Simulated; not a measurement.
# K on Al(100): change of the work function, part 2 of 5

Aim: the work function of Al(100) at several coverages of K (hollow site), and the dipole that each adsorbate carries.

Plane-wave DFT, RPBE, built-in PAW (the session's first sound run).

So far, work function, upper face (eV): step 2 (the clean slab) 4.24.

### Step 3. Adsorbate added, k-mesh 4×4×1, coverage 0.111 ML

System of this step: KAl36 (K/Al(100)). The cell holds 37 atoms: 36 Al and 1 K. Its edges and angles: a = 8.591 Å, b = 8.591 Å, c = 26.984 Å, α = 90.0°, β = 90.0°, γ = 90.0°. Vacuum lies along c.

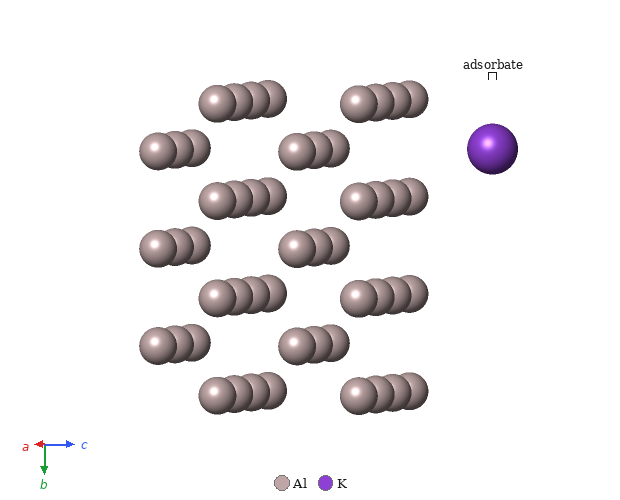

The cell of this step (aluminium light grey, potassium purple). Some periodic images of atoms are drawn too.

The clean slab as it ended is repeated in the plane and the adsorbate is set on one face; the cell's size fixes the coverage, and the k-mesh shrinks with it to keep the sampling density about even. Adsorbate and upper layers relax, since the dipole depends on the height.

input.yaml

```yaml
crystal:
  lattice:
    - [8.5913473914, 0.0, 0.0]
    - [0.0, 8.5913473914, 0.0]
    - [0.0, 0.0, 26.9836884685]
  atoms:
    - { symbol: Al, position: [0.1666666667, 0.1666666667, 0.333534832] }
    - { symbol: Al, position: [0.0, 0.0, 0.4085801692] }
    - { symbol: Al, position: [0.1666666667, 0.1666666667, 0.4874436787] }
    - { symbol: Al, position: [0.0, 0.0, 0.5651567423] }
    - { symbol: Al, position: [0.1666666667, 0.5, 0.333534832] }
    - { symbol: Al, position: [0.0, 0.3333333333, 0.4085801692] }
    - { symbol: Al, position: [0.1666666667, 0.5, 0.4874436787] }
    - { symbol: Al, position: [0.0, 0.3333333333, 0.5651567423] }
    - { symbol: Al, position: [0.1666666667, 0.8333333333, 0.333534832] }
    - { symbol: Al, position: [0.0, 0.6666666667, 0.4085801692] }
    - { symbol: Al, position: [0.1666666667, 0.8333333333, 0.4874436787] }
    - { symbol: Al, position: [0.0, 0.6666666667, 0.5651567423] }
    - { symbol: Al, position: [0.5, 0.1666666667, 0.333534832] }
    - { symbol: Al, position: [0.3333333333, 0.0, 0.4085801692] }
    - { symbol: Al, position: [0.5, 0.1666666667, 0.4874436787] }
    - { symbol: Al, position: [0.3333333333, 0.0, 0.5651567423] }
    - { symbol: Al, position: [0.5, 0.5, 0.333534832] }
    - { symbol: Al, position: [0.3333333333, 0.3333333333, 0.4085801692] }
    - { symbol: Al, position: [0.5, 0.5, 0.4874436787] }
    - { symbol: Al, position: [0.3333333333, 0.3333333333, 0.5651567423] }
    - { symbol: Al, position: [0.5, 0.8333333333, 0.333534832] }
    - { symbol: Al, position: [0.3333333333, 0.6666666667, 0.4085801692] }
    - { symbol: Al, position: [0.5, 0.8333333333, 0.4874436787] }
    - { symbol: Al, position: [0.3333333333, 0.6666666667, 0.5651567423] }
    - { symbol: Al, position: [0.8333333333, 0.1666666667, 0.333534832] }
    - { symbol: Al, position: [0.6666666667, 0.0, 0.4085801692] }
    - { symbol: Al, position: [0.8333333333, 0.1666666667, 0.4874436787] }
    - { symbol: Al, position: [0.6666666667, 0.0, 0.5651567423] }
    - { symbol: Al, position: [0.8333333333, 0.5, 0.333534832] }
    - { symbol: Al, position: [0.6666666667, 0.3333333333, 0.4085801692] }
    - { symbol: Al, position: [0.8333333333, 0.5, 0.4874436787] }
    - { symbol: Al, position: [0.6666666667, 0.3333333333, 0.5651567423] }
    - { symbol: Al, position: [0.8333333333, 0.8333333333, 0.333534832] }
    - { symbol: Al, position: [0.6666666667, 0.6666666667, 0.4085801692] }
    - { symbol: Al, position: [0.8333333333, 0.8333333333, 0.4874436787] }
    - { symbol: Al, position: [0.6666666667, 0.6666666667, 0.5651567423] }
    - { symbol: K, position: [0.1666666667, 0.1666666667, 0.666465168] }
kpoints:
  mp_grid: { grid: [4, 4, 1] }
hamiltonian:
  xc: rpbe
scf:
  occupations: { method: fermi_dirac, width: 0.1 }
  convergence: { dr2_threshold: 1.0e-08 }
efield:
  axis: 3
  dipole_correction: true
  ramp_position: 0.97
  ramp_width: 0.06
relax:
  f_tol: 0.02
  max_steps: 60
  constraints:
    - { sites: [0, 1, 4, 5, 8, 9, 12, 13, 16, 17, 20, 21, 24, 25, 28, 29, 32, 33] }
output:
  bader: true
  write_potential: true
  write_density: true
  volumetric_format: npy
```

Launch:

```console
> dft run input.yaml --threads 4 --pin off --max-ram 6144MiB --backend cpu --events-out ev --progress --plain --runs-dir out
```

Numbers of over 12 decimals in the logs are rounded to 6 here.

The program printed:

```text
[...]
Crystal: 37 atoms, lattice volume = 1991.700 Å³
Basis set: ecut = 420 eV, 38947 PW (Γ), exchange–correlation on 120×120×384 points (8 copies of the dense FFT grid, shifted against one another)
Bands: 96, of which v1, the nominal top of the filled ones, is band 59 counted from 1 (58 counted from 0)
Symmetry: 8 space group operations
[...]
k-points: 6 of 16
[...]
SCF iter   1: F=—  HF=-20990.972364 eV  |F-HF|=—  |Δ(HF+E_count)|=         —  Δρ=1.43e-3  dr2=2.41e-1  ethr=1.77e-3  p=0.771 e·Å  D=7.00e-2 V/Å  ΔV_dip=-1.89 eV  dr2_dipole=7.92e-2  V_vac-E_F(+/−)=2.14/4.03 eV  ⟨swp⟩=19.7  Hψ=4849  notcnv=0  defer=5
[...]
SCF iter   8: F=-20990.964530 eV  HF=-20990.964530 eV  |F-HF|=9.12e-9  |Δ(HF+E_count)|=   7.32e-8  Δρ=2.50e-7  dr2=1.71e-9  ethr=8.55e-12  p=0.956 e·Å  D=8.68e-2 V/Å  ΔV_dip=-2.34 eV  dr2_dipole=9.00e-11  V_vac-E_F(+/−)=1.89/4.23 eV  ⟨swp⟩=10.5  Hψ=3899  notcnv=0
SCF 1 converged in 8 iterations: F = -20990.964530 eV  dr2 = 1.71e-9
[...]
relax step   1: F+E_penalty+E_count = -20990.96453042 eV  Δ(F+E_penalty+E_count) = +0.000e0 eV  max|allowed force component| = 3.808e-1 eV/Å  Δτ_max = 0.0000 Å  (8 SCF iters, accepted)
[...]
SCF iter   8: F=-20991.060179 eV  HF=-20991.060179 eV  |F-HF|=1.91e-8  |Δ(HF+E_count)|=   2.65e-7  Δρ=4.56e-7  dr2=9.43e-9  ethr=8.55e-12  p=0.970 e·Å  D=8.81e-2 V/Å  ΔV_dip=-2.38 eV  dr2_dipole=8.23e-10  V_vac-E_F(+/−)=1.87/4.24 eV  ⟨swp⟩=11.3  Hψ=4153  notcnv=0
SCF 2 converged in 8 iterations: F = -20991.060179 eV  dr2 = 9.43e-9
relax step   2: F+E_penalty+E_count = -20991.06017906 eV  Δ(F+E_penalty+E_count) = -9.565e-2 eV  max|allowed force component| = 2.027e-1 eV/Å  Δτ_max = 0.1691 Å  (8 SCF iters, accepted)
SCF iter   1: F=—  HF=-20991.078313 eV  |F-HF|=—  |Δ(HF+E_count)|=         —  Δρ=5.46e-4  dr2=4.50e-2  ethr=6.67e-4  p=0.970 e·Å  D=8.81e-2 V/Å  ΔV_dip=-2.38 eV  dr2_dipole=7.42e-4  V_vac-E_F(+/−)=1.86/4.23 eV  ⟨swp⟩=5.0  Hψ=1420  notcnv=0  defer=13
[...]
SCF iter   7: F=-20991.076056 eV  HF=-20991.076056 eV  |F-HF|=7.15e-9  |Δ(HF+E_count)|=   1.89e-7  Δρ=4.12e-7  dr2=6.78e-9  ethr=8.55e-12  p=0.996 e·Å  D=9.05e-2 V/Å  ΔV_dip=-2.44 eV  dr2_dipole=5.67e-10  V_vac-E_F(+/−)=1.80/4.24 eV  ⟨swp⟩=9.3  Hψ=4455  notcnv=0
SCF 3 converged in 7 iterations: F = -20991.076056 eV  dr2 = 6.78e-9
relax step   3: F+E_penalty+E_count = -20991.07605575 eV  Δ(F+E_penalty+E_count) = -1.588e-2 eV  max|allowed force component| = 6.610e-2 eV/Å  Δτ_max = 0.0818 Å  (7 SCF iters, accepted)
SCF iter   1: F=—  HF=-20991.074914 eV  |F-HF|=—  |Δ(HF+E_count)|=         —  Δρ=1.53e-4  dr2=1.25e-3  ethr=3.88e-5  p=0.996 e·Å  D=9.05e-2 V/Å  ΔV_dip=-2.44 eV  dr2_dipole=3.47e-4  V_vac-E_F(+/−)=1.80/4.24 eV  ⟨swp⟩=3.0  Hψ=1302  notcnv=0  defer=15
[...]
SCF iter   7: F=-20991.077108 eV  HF=-20991.077108 eV  |F-HF|=8.77e-10  |Δ(HF+E_count)|=   3.10e-8  Δρ=1.73e-7  dr2=1.47e-9  ethr=8.55e-12  p=1.013 e·Å  D=9.20e-2 V/Å  ΔV_dip=-2.48 eV  dr2_dipole=2.15e-10  V_vac-E_F(+/−)=1.76/4.24 eV  ⟨swp⟩=9.8  Hψ=3691  notcnv=0
SCF 4 converged in 7 iterations: F = -20991.077108 eV  dr2 = 1.47e-9
relax step   4: F+E_penalty+E_count = -20991.07710828 eV  Δ(F+E_penalty+E_count) = -1.053e-3 eV  max|allowed force component| = 1.294e-2 eV/Å  Δτ_max = 0.0400 Å  (7 SCF iters, accepted)
NSCF: frozen V_eff on 6 k-points
[...]
SCF converged after 7 iterations
Free energy (F): -20991.077108 eV
[...]
Internal energy: -20990.512398 eV  (E = F + TS)
E sigma→0 (E₀):  -20990.794753 eV
Entropy (-TS):   -0.564710 eV (-15.262 meV/atom)
Fermi energy:    0.466037 eV
Dipole field:    D = 0.091985 V/Å  (p = 1.012462 e·Å, saw-weighted, corrected)
Work function:   Φ+ = 1.7579 eV   Φ− = 4.2400 eV
[...]
--- Forces (eV/Å), atoms counted from 1 ---
  atom   1  Al    -0.00000000     0.00000000    -0.10873342
  atom   2  Al    -0.01244627    -0.01244627     0.13559801
  atom   3  Al    -0.00000000     0.00000000    -0.00235076
  atom   4  Al    -0.00313362    -0.00313362     0.00213036
  atom   5  Al     0.00000000     0.00854701    -0.12242515
  atom   6  Al    -0.01244627     0.01244627     0.13559801
  atom   7  Al     0.00000000     0.00031003     0.00165105
  atom   8  Al    -0.00313362     0.00313362     0.00213036
  atom   9  Al     0.00000000    -0.00854701    -0.12242515
  atom  10  Al    -0.01103975     0.00000000     0.11844043
  atom  11  Al     0.00000000    -0.00031003     0.00165105
  atom  12  Al    -0.00020766     0.00000000    -0.00209286
  atom  13  Al     0.00854701     0.00000000    -0.12242515
  atom  14  Al     0.01244627    -0.01244627     0.13559801
  atom  15  Al     0.00031003     0.00000000     0.00165105
  atom  16  Al     0.00313362    -0.00313362     0.00213036
  atom  17  Al     0.00189634     0.00189634    -0.12713113
  atom  18  Al     0.01244627     0.01244627     0.13559801
  atom  19  Al    -0.00039498    -0.00039498     0.00204369
  atom  20  Al     0.00313362     0.00313362     0.00213036
  atom  21  Al     0.00189634    -0.00189634    -0.12713113
  atom  22  Al     0.01103975     0.00000000     0.11844043
  atom  23  Al    -0.00039498     0.00039498     0.00204369
  atom  24  Al     0.00020766     0.00000000    -0.00209286
  atom  25  Al    -0.00854701     0.00000000    -0.12242515
  atom  26  Al     0.00000000    -0.01103975     0.11844043
  atom  27  Al    -0.00031003     0.00000000     0.00165105
  atom  28  Al     0.00000000    -0.00020766    -0.00209286
  atom  29  Al    -0.00189634     0.00189634    -0.12713113
  atom  30  Al     0.00000000     0.01103975     0.11844043
  atom  31  Al     0.00039498    -0.00039498     0.00204369
  atom  32  Al     0.00000000     0.00020766    -0.00209286
  atom  33  Al    -0.00189634    -0.00189634    -0.12713113
  atom  34  Al     0.00000000     0.00000000     0.09276674
  atom  35  Al     0.00039498     0.00039498     0.00204369
  atom  36  Al     0.00000000     0.00000000    -0.00159290
  atom  37  K      0.00000000     0.00000000    -0.01294289
  max |Σ_I F_I| component: 4.38e-6 eV/Å
--- Band table (eV; the first three rows and the last of 6) ---
  k-point 0: bands = [... 55 lower, 0.1908, 0.2042, 0.2196, 0.2246, 0.2246, 0.2398, 0.4700, 0.4700, ... 33 higher]
  k-point 1: bands = [... 55 lower, -0.0615, 0.3138, 0.3268, 0.7302, 0.7372, 0.9673, 0.9758, 0.9843, ... 33 higher]
  k-point 2: bands = [... 55 lower, -0.4247, 0.3600, 0.4192, 0.6215, 0.6461, 0.6926, 0.7001, 1.2261, ... 33 higher]
  k-point 5: bands = [... 55 lower, 0.7767, 0.7857, 0.8120, 0.8383, 0.8653, 0.8802, 0.8858, 0.8913, ... 33 higher]
--- Relaxed structure (4 steps of the walk, 4 accepted, 0 SCFs on fresh bases) ---
  F+E_penalty+E_count = -20991.07710828 eV   max|allowed force component| = 1.294e-2 eV/Å
  atoms:
    - { symbol: Al, position: [0.166667, 0.166667, 0.333535] }
    - { symbol: Al, position: [1.6666659794015235e-11, 1.6666659794015235e-11, 0.408580] }
    - { symbol: Al, position: [0.166667, 0.166667, 0.484421] }
    - { symbol: Al, position: [-0.00158153, -0.00158153, 0.559968] }
    - { symbol: Al, position: [0.166667, 0.500000, 0.333535] }
    - { symbol: Al, position: [1.6666659794015235e-11, 0.333333, 0.408580] }
    - { symbol: Al, position: [0.166667, 0.500657, 0.484396] }
    - { symbol: Al, position: [-0.00158153, 0.334915, 0.559968] }
    - { symbol: Al, position: [0.166667, 0.833333, 0.333535] }
    - { symbol: Al, position: [1.6666659794015235e-11, 0.666667, 0.408580] }
    - { symbol: Al, position: [0.166667, 0.832676, 0.484396] }
    - { symbol: Al, position: [-5.0858727445164895e-6, 0.666667, 0.561792] }
    - { symbol: Al, position: [0.500000, 0.166667, 0.333535] }
    - { symbol: Al, position: [0.333333, 1.6666659794015235e-11, 0.408580] }
    - { symbol: Al, position: [0.500657, 0.166667, 0.484396] }
    - { symbol: Al, position: [0.334915, -0.00158153, 0.559968] }
    - { symbol: Al, position: [0.500000, 0.500000, 0.333535] }
    - { symbol: Al, position: [0.333333, 0.333333, 0.408580] }
    - { symbol: Al, position: [0.500605, 0.500605, 0.484501] }
    - { symbol: Al, position: [0.334915, 0.334915, 0.559968] }
    - { symbol: Al, position: [0.500000, 0.833333, 0.333535] }
    - { symbol: Al, position: [0.333333, 0.666667, 0.408580] }
    - { symbol: Al, position: [0.500605, 0.832728, 0.484501] }
    - { symbol: Al, position: [0.333338, 0.666667, 0.561792] }
    - { symbol: Al, position: [0.833333, 0.166667, 0.333535] }
    - { symbol: Al, position: [0.666667, 1.6666659794015235e-11, 0.408580] }
    - { symbol: Al, position: [0.832676, 0.166667, 0.484396] }
    - { symbol: Al, position: [0.666667, -5.0858727445164835e-6, 0.561792] }
    - { symbol: Al, position: [0.833333, 0.500000, 0.333535] }
    - { symbol: Al, position: [0.666667, 0.333333, 0.408580] }
    - { symbol: Al, position: [0.832728, 0.500605, 0.484501] }
    - { symbol: Al, position: [0.666667, 0.333338, 0.561792] }
    - { symbol: Al, position: [0.833333, 0.833333, 0.333535] }
    - { symbol: Al, position: [0.666667, 0.666667, 0.408580] }
    - { symbol: Al, position: [0.832728, 0.832728, 0.484501] }
    - { symbol: Al, position: [0.666667, 0.666667, 0.561812] }
    - { symbol: K, position: [0.166667, 0.166667, 0.667238] }
--- Bader charges: 37 sites ---
  site symbol  charge [e]  shift [e]
     0     Al      0.0292     0.0000
     1     Al     -0.0175     0.0000
     2     Al     -0.0334     0.0000
     3     Al     -0.1213     0.0000
     4     Al      0.0256     0.0000
     5     Al     -0.0175     0.0000
     6     Al     -0.0337     0.0000
     7     Al     -0.1213     0.0000
     8     Al      0.0256     0.0000
     9     Al     -0.0160     0.0000
    10     Al     -0.0337     0.0000
    11     Al     -0.0214     0.0000
    12     Al      0.0256     0.0000
    13     Al     -0.0175     0.0000
    14     Al     -0.0337     0.0000
    15     Al     -0.1213     0.0000
    16     Al      0.0231     0.0000
    17     Al     -0.0175     0.0000
    18     Al     -0.0269     0.0000
    19     Al     -0.1213     0.0000
    20     Al      0.0231     0.0000
    21     Al     -0.0160     0.0000
    22     Al     -0.0269     0.0000
    23     Al     -0.0214     0.0000
    24     Al      0.0256     0.0000
    25     Al     -0.0160     0.0000
    26     Al     -0.0337     0.0000
    27     Al     -0.0214     0.0000
    28     Al      0.0231     0.0000
    29     Al     -0.0160     0.0000
    30     Al     -0.0269     0.0000
    31     Al     -0.0214     0.0000
    32     Al      0.0231     0.0000
    33     Al     -0.0172     0.0000
    34     Al     -0.0269     0.0000
    35     Al     -0.0107     0.0000
    36      K      0.7846     0.0000
  estimated error of the sums over rays = 3.9e-4 e
```

Run time: 6.7 min. Hardware: 4 threads of Arm Neoverse N1, shared host; peak memory 3.5 GiB; 21 min of CPU time.

The steps of the relaxation:

```
step  energy less that of the first step (eV)  largest force component (eV/Å)
   1                                   0.0000                          0.3808
   2                                  -0.0956                          0.2027
   3                                  -0.1115                          0.0661
   4                                  -0.1126                          0.0129
```

Forces are held to the 8 operations that the run works with; a distortion that breaks them can't arise in this run.

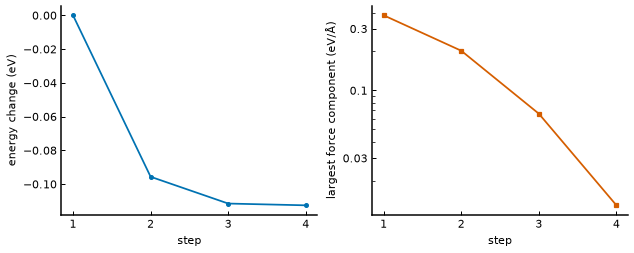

Energy and largest force along the relaxation.

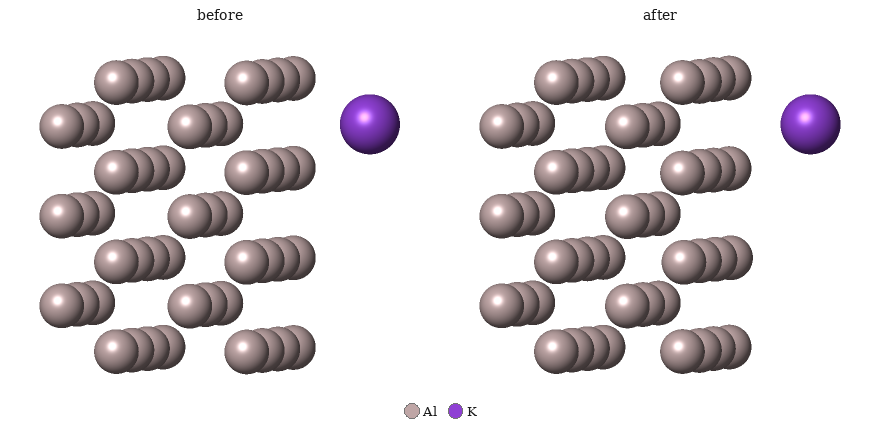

The structure before and after the relaxation, drawn at the same scale.

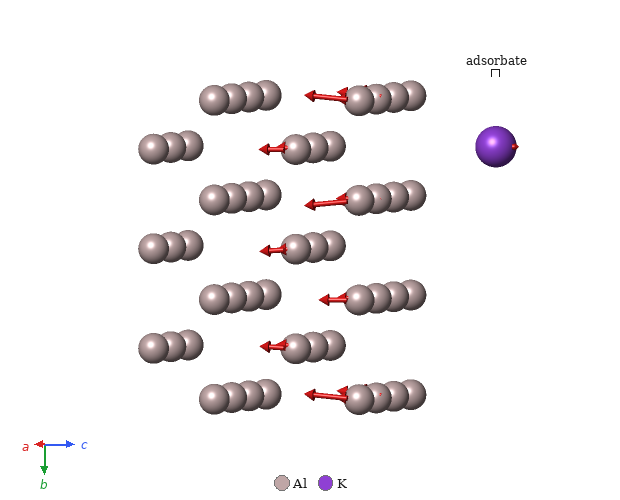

Displacements in the relaxation, exaggerated; the longest in the cell stands for 0.14 Å. Some periodic images of atoms are drawn too.

The atoms that moved most (Å):

```
atom      dx      dy      dz  length
 Al4  -0.014  -0.014  -0.140   0.141
 Al8  -0.014   0.014  -0.140   0.141
Al16   0.014  -0.014  -0.140   0.141
Al20   0.014   0.014  -0.140   0.141
Al28   0.000   0.000  -0.091   0.091
Al32   0.000   0.000  -0.091   0.091
Al24   0.000   0.000  -0.091   0.091
Al12   0.000   0.000  -0.091   0.091
```

Final coordinates:

```xyz
37
Lattice="8.5913 0.0000 0.0000 0.0000 8.5913 0.0000 0.0000 0.0000 26.9837" Properties=species:S:1:pos:R:3
Al    1.4319    1.4319    9.0000
Al    0.0000    0.0000   11.0250
Al    1.4319    1.4319   13.0715
Al   -0.0136   -0.0136   15.1100
Al    1.4319    4.2957    9.0000
Al    0.0000    2.8638   11.0250
Al    1.4319    4.3013   13.0708
Al   -0.0136    2.8774   15.1100
Al    1.4319    7.1595    9.0000
Al    0.0000    5.7276   11.0250
Al    1.4319    7.1538   13.0708
Al    0.0000    5.7276   15.1592
Al    4.2957    1.4319    9.0000
Al    2.8638    0.0000   11.0250
Al    4.3013    1.4319   13.0708
Al    2.8774   -0.0136   15.1100
Al    4.2957    4.2957    9.0000
Al    2.8638    2.8638   11.0250
Al    4.3009    4.3009   13.0736
Al    2.8774    2.8774   15.1100
Al    4.2957    7.1595    9.0000
Al    2.8638    5.7276   11.0250
Al    4.3009    7.1543   13.0736
Al    2.8638    5.7276   15.1592
Al    7.1595    1.4319    9.0000
Al    5.7276    0.0000   11.0250
Al    7.1538    1.4319   13.0708
Al    5.7276    0.0000   15.1592
Al    7.1595    4.2957    9.0000
Al    5.7276    2.8638   11.0250
Al    7.1543    4.3009   13.0736
Al    5.7276    2.8638   15.1592
Al    7.1595    7.1595    9.0000
Al    5.7276    5.7276   11.0250
Al    7.1543    7.1543   13.0736
Al    5.7276    5.7276   15.1598
K     1.4319    1.4319   18.0045
```

This step gave:

```
energy at zero smearing        : -20990.7948 eV
work function, upper face      : 1.758 eV
work function, lower face      : 4.240 eV
dipole along the normal        : 1.012 e·Å
step between the vacuum levels : -2.482 eV
```

Running mean over 2.025 Å of the planar mean; the ramp of the sawtooth is left out. Electron's electrostatic potential energy less the Fermi level against z:

```
z (Å)  electron's electrostatic potential energy less the Fermi level (eV)
    4                                                                 4.24
    5                                                                 4.23
    6                                                                 4.17
    7                                                                 3.45
    8                                                               -0.554
    9                                                                -4.21
   10                                                                -4.59
   11                                                                -4.59
   12                                                                -4.51
   13                                                                -4.55
   14                                                                -4.45
   15                                                                -4.30
   16                                                                -1.40
   17                                                                 1.83
   18                                                                 1.48
   19                                                                 1.42
   20                                                                 1.73
   21                                                                 1.75
   22                                                                 1.76
   23                                                                 1.76
```

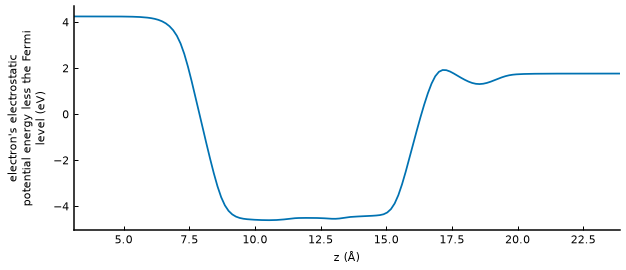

Electron's electrostatic potential energy less the Fermi level, plotted against z.

The relaxation took 4 steps and lowered the energy by 0.11 eV; the largest force on the free atoms ends at 0.013 eV/Å.

The covered face has 1.76 eV, -2.48 eV against the clean one; the bare back face has moved by -0.02 eV, a measure of how thin the slab is.

[end of part 2 of 5]

[Logs are printed without paths, hosts, clocks, repeated set-up lines and the standing remarks that a program may print on its own settings, such as how far it seeks lower states.]

[Hosts, paths, dates, database ids (printed as entryN), source tags and the programs' standing remarks are cut or masked in the printed files.]

[Maps of the electrostatic potential energy from the program leave out the sawtooth potential of an applied field or a dipole correction, so their vacuum need not be flat; planar profiles and work functions include it.]
